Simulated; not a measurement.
# ZrSe2 (2H monolayer): band edges against the vacuum level

Aim: where the band edges of ZrSe2 (2H monolayer) lie below the vacuum, level by level.

Calculated with an electronic-structure code; density functionals and G0W0, plane waves, PAW, Coulomb interaction cut off across the vacuum.

## (1) The structure

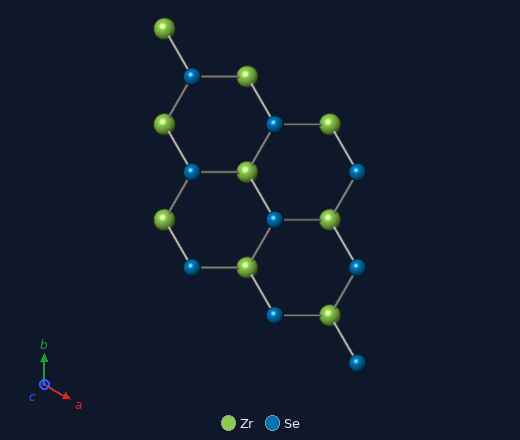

The cell as given, from above (zirconium green, selenium blue). 3×3×1 cells are drawn.

The cell holds 3 atoms: 1 Zr and 2 Se. Its edges and angles: a = 3.706 Å, b = 3.706 Å, c = 29.900 Å, α = 90.0°, β = 90.0°, γ = 120.0°. Vacuum lies along c.

The structure was relaxed with PBE. The runs that relaxed it are not among those shown. The Coulomb interaction is cut off across the vacuum.

## (2) PBE, 6×6×1 mesh

The cheap functional maps the bands first; the places of the edges decide which points the dearer methods must see.

This step: DFT, PBE, plane waves, PAW; PAW set soft_1.

Contents of input.yaml:

```yaml
crystal:
  lattice:
    - [3.706453634, 0.0, 0.0]
    - [-1.853226817, 3.209883005, 0.0]
    - [0.0, 0.0, 29.9]
  atoms:
    - { symbol: Zr, position: [0.3333333333, 0.6666666667, 0.5] }
    - { symbol: Se, position: [0.6666666667, 0.3333333333, 0.5564375631] }
    - { symbol: Se, position: [0.6666666667, 0.3333333333, 0.4435624369] }
  periodic: [true, true, false]
kpoints:
  mp_grid: { grid: [6, 6, 1] }
  band_path:
    path:
      - [0, 0, 0]
      - [0.5, 0, 0]
      - [0.3333333333333, 0.3333333333333, 0]
      - [0, 0, 0]
    npoints: 10
hamiltonian:
  xc: pbe
  pseudopotentials: { kind: paw, paw: { folder: soft_1 } }
scf:
  occupations: { method: fermi_dirac, width: 0.02 }
  n_extra_bands: 5
output:
  eigenvalues: true
  forces: true
  stress: true
  write_density: true
  write_potential: true
  elf: true
  volumetric_format: npy
```

Launch:

```bash
$ dft run input.yaml --threads 4 --pin off --max-ram 17510MiB --backend cpu --events-out ev --progress --plain --runs-dir out
```

Numbers of over 12 decimals in the logs are rounded to 6 here.

What it wrote:

```text
scf.n_extra_bands = 5 over 22 filled bands (N_el = 44.0): the run solves 27 bands
Engine: dft, aarch64-unknown-linux-gnu
Pseudopotentials: kind: paw
Pseudopotential: Zr, paw, valence charge 12, recommended cutoff 420 eV (normal), soft_1/Zr.paw
Pseudopotential: Se, paw, valence charge 16, recommended cutoff 420 eV (normal), soft_1/Se.paw
Functional definition: PBE
  parameter kappa = 0.804
  parameter beta = 0.066725
  exchange = pbe_x(kappa = kappa, mu = beta*pi^2/3)
  correlation = pbe_c(beta = beta)
Crystal: 3 atoms, lattice volume = 355.729 Å³
Basis set: ecut = 420 eV, 6999 PW (Γ), exchange–correlation on 50×50×400 points (8 copies of the dense FFT grid, shifted against one another)
Bands: 27, of which v1, the nominal top of the filled ones, is band 22 counted from 1 (21 counted from 0)
Symmetry: 12 space group operations
Space group: P-6m2 (ITA 187), of the structure as read, at distance tolerance 7.1e-5 Å
k-points: 7 of 36 (time reversal used)
Non-local potential: Zr, projectors of the file, l = 0: 3, l = 1: 2, l = 2: 2, l = 3: 1
Non-local potential: Se, projectors of the file, l = 0: 2, l = 1: 2, l = 2: 3, l = 3: 1
PAW form: soft (Blöchl's): semilocal exchange-correlation on the pseudo side does not see the compensation charge
PAW one-centre angular grid: Zr, 590 points (default); XC on 64 Gauss nodes
PAW one-centre angular grid: Se, 590 points (default); XC on 64 Gauss nodes
Initial density: superposition of atomic densities (neutral atoms: chi_scale 0, normalization atom)
Initial wavefunctions: pseudopotential atomic-orbital guess
Functional: x = pbe(κ = 0.804, μ = 0.219515), c = pbe(β = 0.066725)
SCF iter   1: F=—  HF=-15126.159667 eV  |F-HF|=—  |Δ(HF+E_count)|=         —  Δρ=1.80e-2  dr2=1.83e0  ethr=3.10e-3  ⟨swp⟩=13.3  Hψ=1179  notcnv=0
preconditioner: auto → Resta (q_TF=auto, 1.926 Å⁻¹)  ε∞=1.9  [insulator: Δε(μ)=1.320 eV  Ē_g=8.153 eV  σ=0.020 eV  W_gap=1.00  n_scr=18 (ndim 8)  ℏωp=7.9 eV  f_vac=0.757  D(μ)=0.00/eV (n_scr^D=0)  ε∞_Penn≈1.9  vacuum switching on, ρ_ref=4.8e-3 e/Å³]
SCF iter   2: F=—  HF=-15125.758272 eV  |F-HF|=—  |Δ(HF+E_count)|=   4.01e-1  Δρ=8.85e-3  dr2=5.69e-1  ethr=3.10e-3  ⟨swp⟩=4.0  Hψ=420  notcnv=0  defer=7
SCF iter   3: F=—  HF=-15125.707190 eV  |F-HF|=—  |Δ(HF+E_count)|=   5.11e-2  Δρ=5.61e-3  dr2=2.37e-1  ethr=1.29e-3  ⟨swp⟩=3.6  Hψ=339  notcnv=0  defer=7
SCF iter   4: F=—  HF=-15125.674841 eV  |F-HF|=—  |Δ(HF+E_count)|=   3.23e-2  Δρ=1.93e-3  dr2=1.03e-2  ethr=5.38e-4  ⟨swp⟩=3.4  Hψ=356  notcnv=0  defer=6
SCF iter   5: F=—  HF=-15125.675067 eV  |F-HF|=—  |Δ(HF+E_count)|=   2.25e-4  Δρ=2.61e-4  dr2=4.30e-4  ethr=2.34e-5  ⟨swp⟩=3.3  Hψ=366  notcnv=0  defer=6
SCF iter   6: F=—  HF=-15125.675139 eV  |F-HF|=—  |Δ(HF+E_count)|=   7.20e-5  Δρ=1.07e-4  dr2=2.19e-5  ethr=9.78e-7  ⟨swp⟩=3.3  Hψ=371  notcnv=0  defer=6
SCF iter   7: F=—  HF=-15125.675162 eV  |F-HF|=—  |Δ(HF+E_count)|=   2.34e-5  Δρ=1.63e-5  dr2=1.42e-6  ethr=4.97e-8  ⟨swp⟩=4.1  Hψ=479  notcnv=0  defer=6
SCF iter   8: F=-15125.675162 eV  HF=-15125.675162 eV  |F-HF|=2.72e-9  |Δ(HF+E_count)|=   2.68e-7  Δρ=5.91e-6  dr2=7.56e-8  ethr=2.27e-10  ⟨swp⟩=22.3  Hψ=2007  notcnv=0
SCF 1 converged in 8 iterations: F = -15125.675162 eV  dr2 = 7.56e-8
[...]
NSCF: frozen V_eff on 31 k-points
SCF converged after 8 iterations
Free energy (F): -15125.675162 eV
Harris-Foulkes:  -15125.675162 eV  (|F-HF|=2.72e-9)
Internal energy: -15125.675162 eV  (E = F + TS)
E sigma→0 (E₀):  -15125.675162 eV
Fermi energy:    -5.922476 eV
--- Per-component energies (eV) ---
  E_band       = -1527.628532
  E_kinetic    = 536.747126
  E_local      = -90393.301145  (includes V_loc(G=0)·N_el)
  E_nonlocal   = -635.444972
  E_hartree    = 44899.279281
  E_xc         = -325.373014
  E_vxc        = -364.041743  (∫ρ·V_xc dr)
  E_paw        = -7223.628914  (= ΣΔE_a)
  E_vpaw       = -470.174463  (= ΣTr[D̂ρ^β])
  E_aug_tail   = -0.000765  (compensation charges beyond the density's cutoff)
  E_ewald      = 38016.047242
  E_smearing   = -0.000000  (= −TS)
  E_closure    = -0.000000  (closes the sum)
  Σ components = -15125.675162   (vs F -15125.675162, Δ=0.00e0)
--- Forces (eV/Å), atoms counted from 1 ---
  atom   1  Zr     0.00000000    -0.00000000    -0.00000000
  atom   2  Se     0.00000000    -0.00000000    -0.00069336
  atom   3  Se     0.00000000    -0.00000000     0.00069336
  max |Σ_I F_I| component: 7.63e-17 eV/Å
--- 2D stress c σ (N/m, compression-positive) ---
       -0.002934       0.000000       0.000000
        0.000000      -0.002934       0.000000
        0.000000       0.000000       0.000000
  P = ½ c Tr σ = -0.0029 N/m
--- Band table (eV; the first three rows and the last of 7) ---
  k-point 0: bands = [... 18 lower, -7.4938, -6.6790, -6.6003, -6.6003, -4.2903, -2.7575, -2.7575, -2.6267, ... 1 higher]
  k-point 1: bands = [... 18 lower, -7.5617, -7.2824, -7.0136, -6.3892, -4.7492, -2.8733, -2.8367, -2.8148, ... 1 higher]
  k-point 2: bands = [... 18 lower, -8.6397, -7.6268, -6.8844, -6.6372, -5.4702, -2.9096, -2.6155, -2.2528, ... 1 higher]
  k-point 6: bands = [... 18 lower, -8.7587, -8.5635, -7.7989, -6.9168, -4.8085, -3.5147, -1.8066, -1.7622, ... 1 higher]
```

Run time: 3.9 s. Hardware: 4 threads of Arm Neoverse V2, shared host; peak memory 0.64 GiB; 15 s of CPU time.

The column dr2 measures how far the density is from self-consistency, as an energy; F and HF (Harris–Foulkes) agree once it is small.

This step gave:

```yaml
filled_bands: 22
gap: 0.7959 eV
valence_top_at: k = (0.100, 0.100, 0.000)
conduction_bottom_at: k = (0.400, 0.000, 0.000)
least_direct_gap: 1.096 eV
cell_height: 29.9 Å
thickness_between_outer_atoms: 3.375 Å
ionisation_potential_top_face: 6.308 eV
electron_affinity_top_face: 5.512 eV
```

The gap is indirect, with the least direct gap 0.30 eV higher.

Planar mean of the electrostatic potential energy against height above the sheet's middle:

```
height above the sheet's middle (Å)  planar mean of the electrostatic potential energy (eV)
                                 -6                                                 -7.5e-5
                                 -5                                                -0.00227
                                 -4                                                 -0.0439
                                 -3                                                  -0.866
                                 -2                                                   -6.80
                                 -1                                                   -9.66
                                  0                                                   -18.7
                                  1                                                   -9.66
                                  2                                                   -6.80
                                  3                                                  -0.866
                                  4                                                 -0.0439
                                  5                                                -0.00227
                                  6                                                 -7.5e-5
```

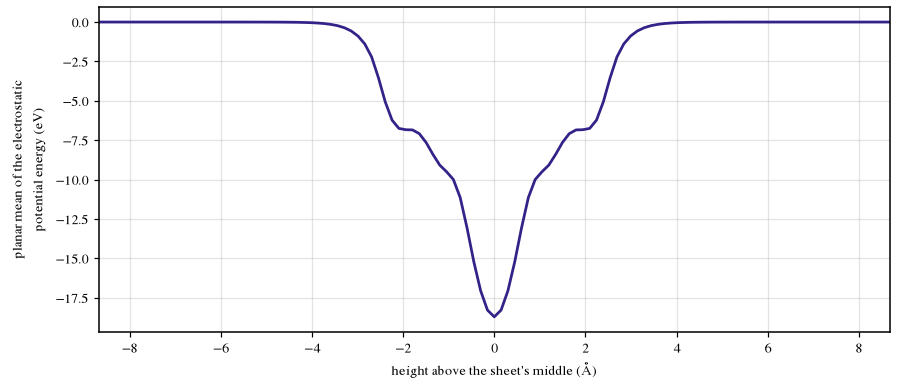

Planar mean of the electrostatic potential energy against height above the sheet's middle.

## (3) HSE06, 6×6×1 mesh

The screened hybrid is the usual rung above semilocal functionals: a quarter of exact exchange, cut off beyond a few ångström.

This step: DFT, HSE06, plane waves, PAW; PAW set soft_1.

Contents of input.yaml:

```yaml
crystal:
  lattice:
    - [3.706453634, 0.0, 0.0]
    - [-1.853226817, 3.209883005, 0.0]
    - [0.0, 0.0, 29.9]
  atoms:
    - { symbol: Zr, position: [0.3333333333, 0.6666666667, 0.5] }
    - { symbol: Se, position: [0.6666666667, 0.3333333333, 0.5564375631] }
    - { symbol: Se, position: [0.6666666667, 0.3333333333, 0.4435624369] }
  periodic: [true, true, false]
kpoints:
  mp_grid: { grid: [6, 6, 1] }
  band_path:
    path:
      - [0.0, 0.0, 0.0]
      - [0.5, 0.0, 0.0]
      - [0.3333333333, 0.3333333333, 0.0]
      - [0.1, 0.1, 0.0]
      - [0.4, 0.0, 0.0]
      - [0.1666666667, 0.1666666667, 0.0]
    npoints: 1
hamiltonian:
  xc: hse06
  pseudopotentials: { kind: paw, paw: { folder: soft_1 } }
scf:
  occupations: { method: fixed }
  n_extra_bands: 5
  convergence: { dr2_threshold: 1.0e-10 }
output:
  eigenvalues: true
```

What it wrote:

```text
[...]
davidson cushion auto → on  (no smearing: the cushion is to keep the highest requested band from converging to the state above it; pin scf.eigensolver.cushion to override)
Crystal: 3 atoms, lattice volume = 355.729 Å³
Basis set: ecut = 420 eV, 6999 PW (Γ)
Bands: 27, of which v1, the nominal top of the filled ones, is band 22 counted from 1 (21 counted from 0)
Symmetry: 12 space group operations
[...]
k-points: 7 of 36 (time reversal used)
[...]
iter 1 solved again at ethr=4.30e-3 eV; its pass at ethr=1.00e-1 eV (dr2=1.89e0 eV) is discarded
[...]
SCF iter   7: F=-15125.677426 eV  HF=-15125.677428 eV  |F-HF|=2.68e-6  |Δ(HF+E_count)|=   2.21e-5  Δρ=3.83e-5  dr2=5.41e-6  ethr=2.31e-7  ⟨swp⟩=3.9  Hψ=500  notcnv=0
SCF 1 stopped early in 7 iterations: F = -15125.677426 eV  dr2 = 5.41e-6
[...]
NSCF: frozen V_eff on 6 k-points
hybrid SCF converged: 2 outer / 15 inner (+7 warm-up), last move |dexx| = 1.14e-6 eV, tail = 3.77e-8 eV
Stability not checked: this state was not tested for a lower state beside it, because the functional holds exact exchange (a hybrid, or Hartree-Fock), whose exchange loop this test does not read (fock_operator; see scf.lower_state_search)
Free energy (F): -15131.228711 eV
Frozen-core exchange: fock
[...]
Internal energy: -15131.228711 eV  (E = F + TS)
E sigma→0 (E₀):  -15131.228711 eV
Fermi energy:    -7.044558 eV
[...]
--- Band table (eV; the first three rows and the last of 7) ---
  k-point 0: bands = [... 18 lower, -8.1923, -7.3428, -7.2466, -7.2466, -3.9753, -2.5849, -2.5849, -2.3060, ... 1 higher]
  k-point 1: bands = [... 18 lower, -8.3160, -7.9752, -7.7090, -7.0452, -4.5049, -2.6823, -2.4995, -2.4956, ... 1 higher]
  k-point 2: bands = [... 18 lower, -9.5293, -8.4056, -7.5750, -7.3192, -5.3439, -2.5545, -2.1793, -1.9966, ... 1 higher]
  k-point 6: bands = [... 18 lower, -9.6558, -9.4544, -8.6129, -7.6394, -4.6240, -3.1103, -1.4740, -1.3542, ... 1 higher]
  the weakly bound empty levels are not read free of the cell's end (exact_exchange)
```

Elapsed: 84 s, on 4 threads; peak memory 4.9 GiB.

Numbers from this step:

- gap: 1.534 eV
- valence top at: k = (0.100, 0.100, 0.000)
- conduction bottom at: k = (0.400, 0.000, 0.000)
- least direct gap: 1.933 eV
- cell height: 29.9 Å
- thickness between outer atoms: 3.375 Å
- ionisation potential (top face): 6.959 eV
- electron affinity (top face): 5.425 eV
- exact-exchange fraction: 0.25

The gap stands +0.74 eV against PBE.

## (4) PBE0, 6×6×1 mesh

PBE0 keeps its quarter of exact exchange at all distances, which suits crystals with ε∞ near 4 best.

This step: DFT, PBE0, plane waves, PAW; PAW set soft_1.

Edit input.yaml of step 3 so:

```diff
@@ -22,3 +22,3 @@
 hamiltonian:
-  xc: hse06
+  xc: pbe0
   pseudopotentials: { kind: paw, paw: { folder: soft_1 } }
@@ -27,3 +27,2 @@
   n_extra_bands: 5
-  convergence: { dr2_threshold: 1.0e-10 }
 output:
```

What it wrote:

```text
[...]
Crystal: 3 atoms, lattice volume = 355.729 Å³
Basis set: ecut = 420 eV, 6999 PW (Γ)
Bands: 27, of which v1, the nominal top of the filled ones, is band 22 counted from 1 (21 counted from 0)
Symmetry: 12 space group operations
[...]
k-points: 7 of 36 (time reversal used)
[...]
k-point 0: bands = [... 18 lower, -8.5769, -7.7118, -7.6006, -7.6006, -3.6100, -2.2375, -2.2375, -1.9288, ... 1 higher]
  k-point 1: bands = [... 18 lower, -8.6994, -8.3533, -8.0760, -7.4045, -4.1449, -2.3389, -2.1282, -2.1268, ... 1 higher]
  k-point 2: bands = [... 18 lower, -9.9323, -8.7903, -7.9357, -7.6912, -5.0053, -2.1855, -1.8057, -1.6397, ... 1 higher]
  k-point 6: bands = [... 18 lower, -10.0656, -9.8490, -9.0042, -8.0222, -4.2587, -2.7386, -1.1110, -0.9772, ... 1 higher]
  the weakly bound empty levels are not read free of the cell's end (exact_exchange)
[key lines of the parts left out:]
Free energy (F): -15130.811599 eV
Fermi energy:    -7.404472 eV
```

The job ended after 83 s (4 threads; peak memory 4.9 GiB; 5.2 min of CPU time).

This step gave:

- gap: 2.219 eV
- valence top at: k = (0.100, 0.100, 0.000)
- conduction bottom at: k = (0.400, 0.000, 0.000)
- least direct gap: 2.645 eV
- ionisation potential (top face): 7.313 eV
- electron affinity (top face): 5.094 eV

The gap stands +1.42 eV against PBE.

## (5) G0W0@PBE, 135 bands, 6×6×1 mesh

G0W0 replaces the xc potential by the self-energy, built once from these orbitals. Only a window of levels is corrected, while the sums run over the empty bands that the input names. This step takes PAW set soft_1 files.

This step: G0W0 on PBE, plane waves, PAW; PAW set soft_1.

Contents of input.yaml:

```yaml
crystal:
  lattice:
    - [3.706453634, 0.0, 0.0]
    - [-1.853226817, 3.209883005, 0.0]
    - [0.0, 0.0, 29.9]
  atoms:
    - { symbol: Zr, position: [0.3333333333, 0.6666666667, 0.5] }
    - { symbol: Se, position: [0.6666666667, 0.3333333333, 0.5564375631] }
    - { symbol: Se, position: [0.6666666667, 0.3333333333, 0.4435624369] }
  periodic: [true, true, false]
kpoints:
  mp_grid: { grid: [6, 6, 1] }
hamiltonian:
  xc: pbe
  pseudopotentials: { kind: paw, paw: { folder: soft_1 } }
scf:
  occupations: { method: fixed }
gw:
  n_empty_bands: 113
  ecut_chi: 27.0
  qp_bands: [v2, c2]
  qp_kpoints: band_edges
  screening: { model: contour_deformation }
```

What it wrote:

```text
[...]
Crystal: 3 atoms, lattice volume = 355.729 Å³
Basis set: ecut = 420 eV, 6999 PW (Γ)
Bands: 27, of which v1, the nominal top of the filled ones, is band 22 counted from 1 (21 counted from 0)
Symmetry: 12 space group operations
[...]
k-points: 7 of 36 (time reversal used)
[...]
5    24     -2.8940   -10.4342    -5.3467   -16.9060  0.7041    -1.5436    -1.7689  root ?
     6    21     -7.7989   -16.9329     2.8124   -13.8987  0.6584    -8.0256    -8.0207  root
     6    22     -6.9168   -17.6493     2.4270   -15.1524  0.6866    -6.9870    -6.9867  root
     6    23     -4.8085    -9.9179    -4.2915   -15.1664  0.6957    -3.7216    -3.8515  root ?
     6    24     -3.5147    -9.7618    -4.6774   -16.1621  0.7650    -2.1728    -1.7918  root ?
[key lines of the parts left out:]
SCF converged after 8 iterations
Free energy (F): -15125.675146 eV
Fermi energy:    -6.379418 eV
```

Wall time 25 s (4 threads); peak memory 1.2 GiB; 94 s of CPU time.

Numbers from this step:

```yaml
bands_summed: 135
plane_waves_in_the_screening_matrix: 127
g0w0_gap_on_the_mesh: 1.818 eV
k_of_the_valence_top: 0, 0, 0
k_of_the_conduction_bottom: 0, -0.5, 0
starting_gap_on_the_mesh: 0.9092 eV
least_direct_g0w0_gap_on_the_computed_points: 2.114 eV
```

The gap on the mesh goes from 0.91 eV to 1.82 eV, a correction of +0.91 eV, though a band edge has moved to another state. The start differs from the 0.80 eV found before because this mesh misses an edge.

[end of part 1 of 2]

[Paths, hosts, dates, memory and timing lines, banners, echoed tables and standing remarks are left out of the program output.]

[Logs are printed without paths, hosts, clocks, repeated set-up lines and the standing remarks that a program may print on its own settings, such as how far it seeks lower states.]

[Runs of the session that timed out or met a known fault of the program may be left out.]

[Cells called generated may have been cut or substituted from an entry of the Crystallography Open Database or the Materials Project.]

[Hosts, paths, dates, database ids (printed as entryN), source tags and the programs' standing remarks are cut or masked in the printed files.]
